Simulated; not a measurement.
Run report: CH6NSi (charge +1), nudged elastic band

System: CH6NSi, charge +1, SMILES C=[NH+][SiH3].
Method: RKS PBE0-D4/6-31G*.

It belongs to a series of runs on one base structure; here: band between the two ends. Figures and captions count atoms from 1; the log counts them from 0 in places.

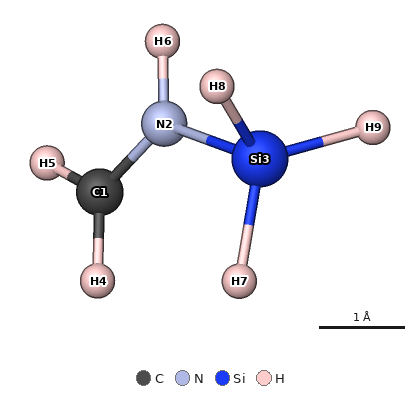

*The starting structure (ball-and-stick view, seen at a tilt; atoms are numbered from 1 in the order of the input).*

**Input**
```yaml
crystal:
  periodic: [false, false, false]
  atoms:
    - { symbol: C, position_ang: [-0.787027, 0.678624, -1.070964] }
    - { symbol: "N", position_ang: [0.294835, 0.312293, -0.496328] }
    - { symbol: Si, position_ang: [0.44195, -0.685152, 1.083153] }
    - { symbol: H, position_ang: [-1.746061, 0.405991, -0.633971] }
    - { symbol: H, position_ang: [-0.763126, 1.259568, -1.991528] }
    - { symbol: H, position_ang: [1.162118, 0.599842, -0.956475] }
    - { symbol: H, position_ang: [-0.975541, -0.899754, 1.429785] }
    - { symbol: H, position_ang: [1.189544, 0.214331, 1.98092] }
    - { symbol: H, position_ang: [1.183317, -1.885733, 0.655418] }
total_charge: 1
basis:
  gaussian: { orbitals: "6-31G*" }
hamiltonian:
  xc: pbe0
  dispersion: d4
neb:
  order_check: false
  images: 5
  f_tol: 0.05
  max_iterations: 60
  final_atoms:
    - { symbol: C, position_ang: [-0.78684159, 0.67970546, -1.07033169] }
    - { symbol: "N", position_ang: [0.29471053, 0.31020609, -0.49721502] }
    - { symbol: Si, position_ang: [0.44203832, -0.68504342, 1.08388964] }
    - { symbol: H, position_ang: [-0.76129824, 1.2607113, -1.99083078] }
    - { symbol: H, position_ang: [-1.74712958, 0.4109004, -0.63368284] }
    - { symbol: H, position_ang: [1.16160539, 0.5942006, -0.96037506] }
    - { symbol: H, position_ang: [-0.97518943, -0.90283761, 1.42944609] }
    - { symbol: H, position_ang: [1.18636321, 0.21654702, 1.98221733] }
    - { symbol: H, position_ang: [1.18575039, -1.88437984, 0.65689233] }
  initial_path:
    images:
      - { positions_ang: [[-0.787027, 0.678624, -1.070964], [0.294835, 0.312293, -0.496328], [0.44195, -0.685152, 1.083153], [-1.746061, 0.405991, -0.633971], [-0.763126, 1.259568, -1.991528], [1.162118, 0.599842, -0.956475], [-0.975541, -0.899754, 1.429785], [1.189544, 0.214331, 1.98092], [1.183317, -1.885733, 0.655418]] }
      - { positions_ang: [[-0.78267723, 0.68541482, -1.06149587], [0.28789365, 0.33268135, -0.47082096], [0.43937749, -0.71506007, 1.07455972], [-1.60934217, 0.79334021, -0.66373147], [-0.89171574, 0.88738631, -1.95967568], [1.15849553, 0.65878824, -0.88730396], [-0.96642979, -0.99229571, 1.37882763], [1.13105997, 0.19592556, 1.99183999], [1.23334728, -1.84617071, 0.5978106]] }
      - { positions_ang: [[-0.77832747, 0.69220565, -1.05202774], [0.28095231, 0.3530697, -0.44531392], [0.43680499, -0.74496814, 1.06596645], [-1.47262333, 1.18068941, -0.69349194], [-1.02030549, 0.51520461, -1.92782335], [1.15487306, 0.71773449, -0.81813292], [-0.95731858, -1.08483742, 1.32787025], [1.07257594, 0.17752012, 2.00275998], [1.28337756, -1.80660842, 0.54020319]] }
      - { positions_ang: [[-0.7739777, 0.69899647, -1.04255961], [0.27401096, 0.37345804, -0.41980688], [0.43423248, -0.77487621, 1.05737317], [-1.3359045, 1.56803862, -0.72325241], [-1.14889523, 0.14302292, -1.89597103], [1.15125059, 0.77668073, -0.74896188], [-0.94820737, -1.17737912, 1.27691288], [1.01409191, 0.15911468, 2.01367996], [1.33340785, -1.76704613, 0.48259579]] }
      - { positions_ang: [[-0.77826566, 0.69256613, -1.05181697], [0.28091082, 0.35237406, -0.44560959], [0.43683443, -0.74493195, 1.06621199], [-1.14436908, 1.46559618, -1.14577853], [-1.34830668, 0.23231541, -1.4752083], [1.15470219, 0.71585402, -0.81943294], [-0.95720139, -1.08586528, 1.32775728], [1.07151568, 0.17825879, 2.00319242], [1.28418869, -1.80615737, 0.54069463]] }
      - { positions_ang: [[-0.78255362, 0.6861358, -1.06107433], [0.28781067, 0.33129007, -0.47141231], [0.43943638, -0.71498769, 1.07505082], [-0.95283366, 1.36315374, -1.56830466], [-1.54771813, 0.32160791, -1.05444557], [1.15815379, 0.65502731, -0.889904], [-0.96619541, -0.99435145, 1.37860169], [1.12893945, 0.19740291, 1.99270487], [1.23496954, -1.8452686, 0.59879348]] }
      - { positions_ang: [[-0.78684159, 0.67970546, -1.07033169], [0.29471053, 0.31020609, -0.49721502], [0.44203832, -0.68504342, 1.08388964], [-0.76129824, 1.2607113, -1.99083078], [-1.74712958, 0.4109004, -0.63368284], [1.16160539, 0.5942006, -0.96037506], [-0.97518943, -0.90283761, 1.42944609], [1.18636321, 0.21654702, 1.98221733], [1.18575039, -1.88437984, 0.65689233]] }
```

Command:
```bash
dft run input.yaml --threads 1 --pin off --max-ram 2048MiB --backend cpu --events-out ev --progress --plain --runs-dir out
```

**The program's output**
```
Engine: dft, x86_64-unknown-linux-gnu
Functional definition: PBE0
  parameter a = 0.25
  parameter kappa = 0.804
  parameter beta = 0.06672455060314922
  exchange = (1 - a)*pbe_x(kappa = kappa, mu = beta*pi^2/3) + a*exact_x
  correlation = pbe_c(beta = beta)
701 factors; integrals over basis functions are off by at most 7.0e-4 eV
mean field evaluation 1: about -10481.2720 eV, gradient 5.7e1 eV
mean field evaluation 2: about -10474.2265 eV, gradient 7.8e1 eV
mean field evaluation 4: about -10488.0353 eV, gradient 3.3e0 eV
mean field evaluation 8: about -10488.0635 eV, gradient 7.1e-2 eV
mean field -10488.06351077 eV, -385.4292249560 hartree, gradient 4.2e-5 eV, S^2 0.000000; 0 other end points of the search recorded, 0 dependent functions left out
the calculation of the forces begins
reference -10488.06353346 eV, -385.4292257898 hartree; 16, 16 occupied and 45, 45 virtual orbitals, 701 factors
701 factors; integrals over basis functions are off by at most 7.0e-4 eV
mean field evaluation 16: about -10474.2284 eV, gradient 7.8e1 eV
mean field -10488.06351663 eV, -385.4292251715 hartree, gradient 4.2e-5 eV, S^2 0.000000; 0 other end points of the search recorded, 0 dependent functions left out
[... from here on the field's lines of each further geometry are left out, up to the last ...]
NEB iter   1: max|band force component| = 1.641e1 eV/Å  barrier→ = 5.6984 eV  barrier← = 5.6984 eV  Δτ_max = 0.1961 Å  (165 SCF iters)
NEB iter   2: max|band force component| = 2.876e0 eV/Å  barrier→ = 2.9029 eV  barrier← = 2.9029 eV  Δτ_max = 0.1661 Å  (141 SCF iters)
NEB iter   3: max|band force component| = 2.983e0 eV/Å  barrier→ = 3.2578 eV  barrier← = 3.2578 eV  Δτ_max = 0.0886 Å  (133 SCF iters)
NEB iter   4: max|band force component| = 9.777e-1 eV/Å  barrier→ = 2.8700 eV  barrier← = 2.8700 eV  Δτ_max = 0.1260 Å  (122 SCF iters)
NEB iter   5: max|band force component| = 7.201e-1 eV/Å  barrier→ = 2.7636 eV  barrier← = 2.7636 eV  Δτ_max = 0.1653 Å  (122 SCF iters)
NEB iter   6: max|band force component| = 8.700e-1 eV/Å  barrier→ = 2.3976 eV  barrier← = 2.3976 eV  Δτ_max = 0.0762 Å  (128 SCF iters)
NEB iter   7: max|band force component| = 6.056e-1 eV/Å  barrier→ = 2.1526 eV  barrier← = 2.1526 eV  Δτ_max = 0.0284 Å  (117 SCF iters)
NEB iter   8: max|band force component| = 1.179e0 eV/Å  barrier→ = 2.1790 eV  barrier← = 2.1789 eV  CI = image 3  Δτ_max = 0.1744 Å  (115 SCF iters)
NEB iter   9: max|band force component| = 1.231e0 eV/Å  barrier→ = 1.8788 eV  barrier← = 1.8788 eV  CI = image 3  Δτ_max = 0.1965 Å  (126 SCF iters)
NEB iter  10: max|band force component| = 1.414e0 eV/Å  barrier→ = 1.8265 eV  barrier← = 1.8265 eV  CI = image 4  Δτ_max = 0.2000 Å  (125 SCF iters)
NEB iter  11: max|band force component| = 1.109e0 eV/Å  barrier→ = 2.0447 eV  barrier← = 2.0447 eV  CI = image 3  Δτ_max = 0.1967 Å  (128 SCF iters)
NEB iter  12: max|band force component| = 1.320e0 eV/Å  barrier→ = 1.7498 eV  barrier← = 1.7498 eV  CI = image 3  Δτ_max = 0.2000 Å  (126 SCF iters)
NEB iter  13: max|band force component| = 1.426e0 eV/Å  barrier→ = 1.6831 eV  barrier← = 1.6831 eV  CI = image 4  Δτ_max = 0.2000 Å  (125 SCF iters)
NEB iter  14: max|band force component| = 1.556e0 eV/Å  barrier→ = 2.0029 eV  barrier← = 2.0029 eV  CI = image 3  Δτ_max = 0.2000 Å  (129 SCF iters)
NEB iter  15: max|band force component| = 1.706e0 eV/Å  barrier→ = 1.6618 eV  barrier← = 1.6618 eV  CI = image 3  Δτ_max = 0.1950 Å  (131 SCF iters)
NEB iter  16: max|band force component| = 1.822e0 eV/Å  barrier→ = 1.5345 eV  barrier← = 1.5345 eV  CI = image 3  Δτ_max = 0.1973 Å  (129 SCF iters)
NEB iter  17: max|band force component| = 1.889e0 eV/Å  barrier→ = 1.7557 eV  barrier← = 1.7557 eV  CI = image 3  Δτ_max = 0.1994 Å  (133 SCF iters)
NEB iter  18: max|band force component| = 2.174e0 eV/Å  barrier→ = 1.9695 eV  barrier← = 1.9695 eV  CI = image 3  Δτ_max = 0.1973 Å  (129 SCF iters)
NEB iter  19: max|band force component| = 1.986e0 eV/Å  barrier→ = 2.2707 eV  barrier← = 2.2707 eV  CI = image 3  Δτ_max = 0.2000 Å  (129 SCF iters)
NEB iter  20: max|band force component| = 1.683e0 eV/Å  barrier→ = 2.7091 eV  barrier← = 2.7091 eV  CI = image 3  Δτ_max = 0.1969 Å  (126 SCF iters)
NEB iter  21: max|band force component| = 7.492e-1 eV/Å  barrier→ = 2.7998 eV  barrier← = 2.7998 eV  CI = image 3  Δτ_max = 0.0838 Å  (132 SCF iters)
NEB iter  22: max|band force component| = 5.325e-1 eV/Å  barrier→ = 2.7779 eV  barrier← = 2.7779 eV  CI = image 3  Δτ_max = 0.0929 Å  (122 SCF iters)
NEB iter  23: max|band force component| = 4.015e-1 eV/Å  barrier→ = 2.7507 eV  barrier← = 2.7507 eV  CI = image 3  Δτ_max = 0.0851 Å  (122 SCF iters)
NEB iter  24: max|band force component| = 3.913e-1 eV/Å  barrier→ = 2.7482 eV  barrier← = 2.7482 eV  CI = image 3  Δτ_max = 0.0143 Å  (120 SCF iters)
NEB iter  25: max|band force component| = 1.857e-1 eV/Å  barrier→ = 2.7432 eV  barrier← = 2.7432 eV  CI = image 3  Δτ_max = 0.0115 Å  (109 SCF iters)
NEB iter  26: max|band force component| = 5.503e-2 eV/Å  barrier→ = 2.7418 eV  barrier← = 2.7418 eV  CI = image 3  Δτ_max = 0.0234 Å  (102 SCF iters)
NEB iter  27: max|band force component| = 2.984e-2 eV/Å  barrier→ = 2.7413 eV  barrier← = 2.7413 eV  CI = image 3  Δτ_max = 0.0088 Å  (112 SCF iters)
the calculation of the forces begins
reference -10488.01473061 eV, -385.4274323184 hartree; 16, 16 occupied and 45, 45 virtual orbitals, 701 factors
701 factors; integrals over basis functions are off by at most 6.7e-4 eV
mean field evaluation 960: about -10485.3213 eV, gradient 9.0e-6 eV
mean field -10485.32128231 eV, -385.3284499189 hartree, gradient 1.3e-5 eV, S^2 0.000000; 1 other end points of the search recorded, 0 dependent functions left out
the calculation of the forces begins
reference -10485.32130494 eV, -385.3284507505 hartree; 16, 16 occupied and 45, 45 virtual orbitals, 701 factors
NEB iter  28: max|band force component| = 2.252e-2 eV/Å  barrier→ = 2.7412 eV  barrier← = 2.7412 eV  CI = image 3  Δτ_max = 0.0000 Å  (147 SCF iters)
```

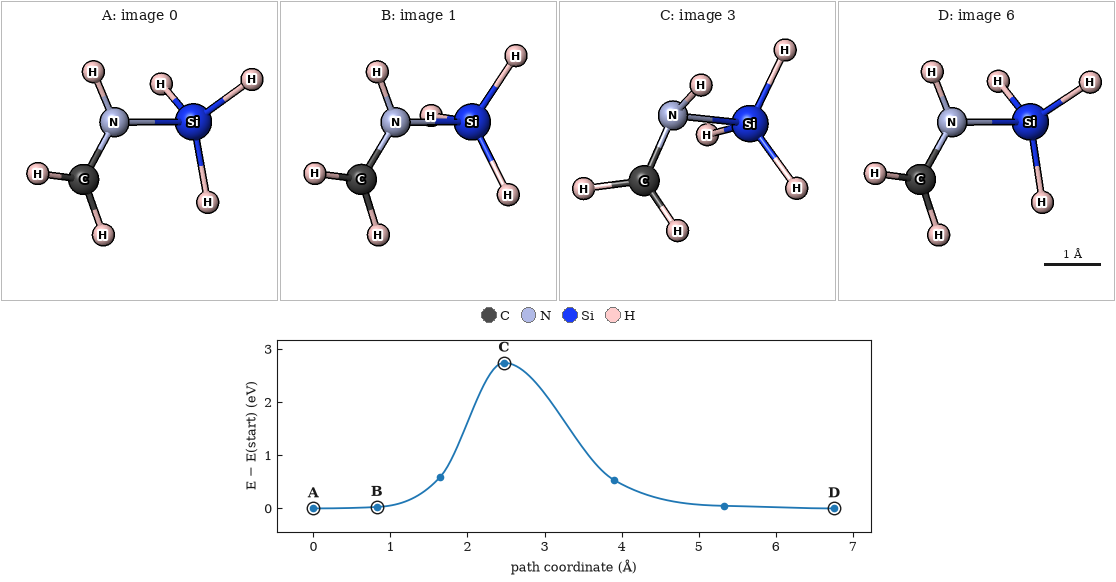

*Images of the last band (counted from 0; ball-and-stick, seen at a tilt) above the energy along the path; the line is a cubic interpolation that uses the forces.*

The highest image is number 3, 2.741 eV above the start and 2.741 eV above the end (the climbing image); start and end have the same energy. The path is 6.76 Å long. The band converged in 28 iterations.

```
Total energy: -10485.41700563 eV, -385.3319676860 hartree
Atom 0 at    -0.680607     0.504719    -1.174329 Å, force     0.012281    -0.007851     0.005688 eV/Å
Atom 1 at     0.458010     0.529938    -0.525557 Å, force    -0.009201     0.004019     0.021903 eV/Å
Atom 2 at     0.439612    -0.675366     0.981554 Å, force     0.000448    -0.010160     0.014484 eV/Å
Atom 3 at    -1.667003     0.598084    -0.688666 Å, force    -0.009873    -0.004702     0.003234 eV/Å
Atom 4 at    -0.681364     0.300246    -2.252949 Å, force    -0.000524     0.005102    -0.014211 eV/Å
Atom 5 at     0.784876     1.384350    -0.060309 Å, force     0.007406    -0.005030    -0.007298 eV/Å
Atom 6 at    -0.859803    -0.481710     1.664583 Å, force    -0.001070     0.008338    -0.007108 eV/Å
Atom 7 at     1.617128    -0.162329     1.704315 Å, force     0.002085     0.006292    -0.007543 eV/Å
Atom 8 at     0.589161    -1.997922     0.351368 Å, force    -0.001553     0.003993    -0.009149 eV/Å
Dipole moment:    -0.420229     0.355583    -0.263142 e Å
this run last wrote the band of iteration 28 to [file]; this run last wrote the band within `neb.f_tol` of iteration 27 to [file]
```

**The last band as extended XYZ (Å, eV, eV/Å)**
```
9
Properties=species:S:1:pos:R:3:forces:R:3 image=0 energy=-10488.15817
C    -0.7870    0.6786   -1.0710   -0.0030  -0.0077   0.0117
N     0.2948    0.3123   -0.4963    0.0103   0.0046  -0.0075
Si    0.4420   -0.6852    1.0832   -0.0020  -0.0018   0.0028
H    -1.7461    0.4060   -0.6340   -0.0037   0.0050  -0.0078
H    -0.7631    1.2596   -1.9915    0.0022  -0.0004   0.0009
H     1.1621    0.5998   -0.9565   -0.0053   0.0002  -0.0003
H    -0.9755   -0.8998    1.4298    0.0012  -0.0004   0.0008
H     1.1895    0.2143    1.9809    0.0001   0.0003  -0.0001
H     1.1833   -1.8857    0.6554    0.0001   0.0002  -0.0005
9
Properties=species:S:1:pos:R:3:forces:R:3 image=1 energy=-10488.13153
C    -0.7683    0.5852   -1.1376   -0.0056   0.0090  -0.0015
N     0.2764    0.4278   -0.4182    0.0040  -0.0186  -0.0099
Si    0.4341   -0.6616    1.1025    0.0004  -0.0014   0.0023
H    -1.7003    0.1021   -0.8490   -0.0005  -0.0112  -0.0069
H    -0.7397    1.1917   -2.0411   -0.0125   0.0517   0.0216
H     1.1146    0.9201   -0.7357    0.0116  -0.0361  -0.0345
H    -0.9371   -0.6467    1.6449   -0.0038  -0.0068  -0.0064
H     1.4581    0.0360    1.8987   -0.0139   0.0177   0.0125
H     0.8621   -1.9546    0.5356    0.0203  -0.0044   0.0229
9
Properties=species:S:1:pos:R:3:forces:R:3 image=2 energy=-10487.56352
C    -0.7165    0.5205   -1.1575   -0.0745   0.0349   0.0423
N     0.2561    0.5822   -0.3238   -0.4670   0.1153   0.4712
Si    0.4152   -0.6468    1.0744   -0.0778   0.0874   0.2174
H    -1.6857    0.2244   -0.7650   -0.0305  -0.8741  -0.1811
H    -0.6373    0.7086   -2.2258    0.0941   0.9636   0.0445
H     1.0360    1.2166   -0.4627    0.6366  -0.4184  -0.9924
H    -0.8962   -0.5324    1.7263   -0.0733  -0.0585   0.1876
H     1.6059   -0.1430    1.7730   -0.0061   0.0044   0.1453
H     0.6225   -1.9300    0.3611   -0.0015   0.1455   0.0651
9
Properties=species:S:1:pos:R:3:forces:R:3 image=3 energy=-10485.41698
C    -0.6806    0.5047   -1.1743    0.0123  -0.0079   0.0057
N     0.4580    0.5299   -0.5256   -0.0092   0.0040   0.0219
Si    0.4396   -0.6754    0.9816    0.0004  -0.0102   0.0145
H    -1.6670    0.5981   -0.6887   -0.0099  -0.0047   0.0032
H    -0.6814    0.3002   -2.2529   -0.0005   0.0051  -0.0142
H     0.7849    1.3843   -0.0603    0.0074  -0.0050  -0.0073
H    -0.8598   -0.4817    1.6646   -0.0011   0.0083  -0.0071
H     1.6171   -0.1623    1.7043    0.0021   0.0063  -0.0075
H     0.5892   -1.9979    0.3514   -0.0016   0.0040  -0.0091
9
Properties=species:S:1:pos:R:3:forces:R:3 image=4 energy=-10487.62311
C    -0.6761    0.5293   -1.2234    0.0050   0.0303  -0.0274
N     0.2490    0.5379   -0.3361   -0.2034   0.0788   0.1810
Si    0.5369   -0.7588    0.9875    0.1010  -0.0957  -0.0184
H    -1.3131    1.3912   -1.3574    0.2938   0.6293  -0.6126
H    -0.8910   -0.3431   -1.8292   -0.1544  -0.5065   0.3727
H     0.4836    1.4649    0.0262   -0.3475   0.1321   0.1647
H    -0.6983   -0.4815    1.7582    0.1389  -0.1259   0.0594
H     1.7563   -0.2692    1.6469    0.1015  -0.0879  -0.0239
H     0.5529   -2.0708    0.3274    0.0653  -0.0545  -0.0956
9
Properties=species:S:1:pos:R:3:forces:R:3 image=5 energy=-10488.10919
C    -0.7371    0.5645   -1.1763    0.0023   0.0032  -0.0028
N     0.2151    0.5305   -0.3244   -0.0043  -0.0014   0.0035
Si    0.4464   -0.7163    1.0677   -0.0002   0.0009   0.0007
H    -0.7777    1.3397   -1.9396    0.0083  -0.0010  -0.0106
H    -1.5212   -0.1903   -1.1444   -0.0139   0.0063   0.0168
H     0.9170    1.2684   -0.4138    0.0064  -0.0026  -0.0071
H    -0.8776   -0.7325    1.7167   -0.0034  -0.0117  -0.0010
H     1.5329   -0.1002    1.8480   -0.0051   0.0036   0.0042
H     0.8022   -1.9637    0.3662    0.0100   0.0025  -0.0037
9
Properties=species:S:1:pos:R:3:forces:R:3 image=6 energy=-10488.15816
C    -0.7868    0.6797   -1.0703   -0.0045   0.0002  -0.0002
N     0.2947    0.3102   -0.4972    0.0066   0.0027  -0.0044
Si    0.4420   -0.6850    1.0839   -0.0039  -0.0057  -0.0034
H    -0.7613    1.2607   -1.9908   -0.0003  -0.0034  -0.0014
H    -1.7471    0.4109   -0.6337    0.0019   0.0030   0.0011
H     1.1616    0.5942   -0.9604   -0.0038   0.0011   0.0075
H    -0.9752   -0.9028    1.4294    0.0000   0.0015   0.0002
H     1.1864    0.2165    1.9822    0.0018   0.0009  -0.0014
H     1.1858   -1.8844    0.6569    0.0022  -0.0002   0.0019
```

**Summary**

```tsv
quantity	value
outcome	converged
highest image above the start	2.741 eV
highest image above the end	2.741 eV
hardware	1 thread of Intel Xeon (Emerald Rapids), 360 GiB of memory available, shared host
wall time	3.2 min
peak memory	0.15 GiB
```

**Remarks**

Whether the highest image is a saddle point, and of what order, was not checked.
